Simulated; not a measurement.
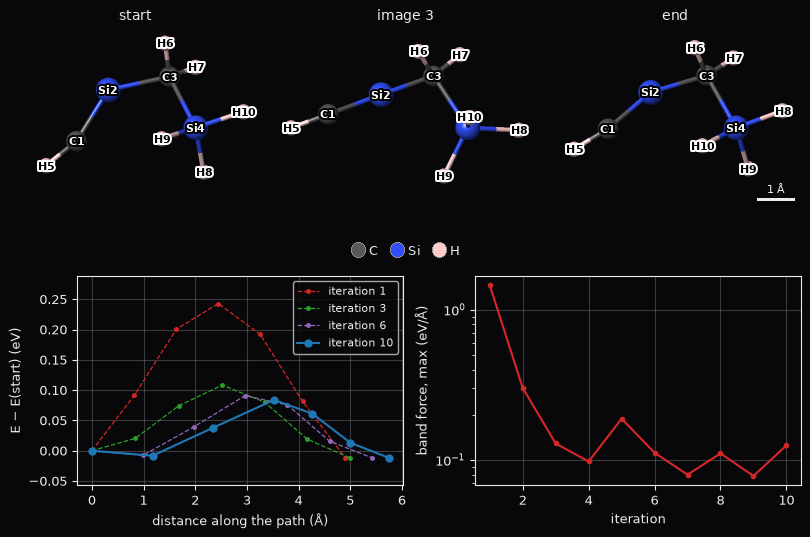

A nudged-elastic-band calculation for C₂H₆Si₂. Images are numbered from 0 (start) to 6 (end). The plot follows the band through its iterations. Style: ball-and-stick. Shown at a tilt.

These are results of RHF/def2-SVP, not measurements. Set-up: 5 movable images; climbing image; force threshold 0.05 eV/Å; iteration limit 10; starting path by image-dependent pair potential.

**How did the profile develop, and is the result final?**

The result isn't final. The band hadn't converged when the run stopped after 10 iterations. The largest component of the band force went from 1.5 to 0.12 eV/Å. The barrier read from it is provisional, though the highest image hardly moved in the last two iterations. The iteration limit was low. The first iteration put the highest image at 0.243 eV. Relative to the start the highest point is image 3 at +0.084 eV and the end lies at −0.012 eV, but the profile dips to −0.008 eV at image 1 on the way, so there may be an intermediate minimum, or an end is no minimum.

The run behind this (10 atoms in its input) lasted 55 s of wall time on one thread of AMD EPYC 9R45 (Zen 5), with a peak memory of 0.19 GiB. Command: `dft run input.yaml --threads 1 --pin off --max-ram 2048MiB --backend cpu --events-out ev --progress --plain --runs-dir out`. The host was shared with other jobs. The program was a development build.
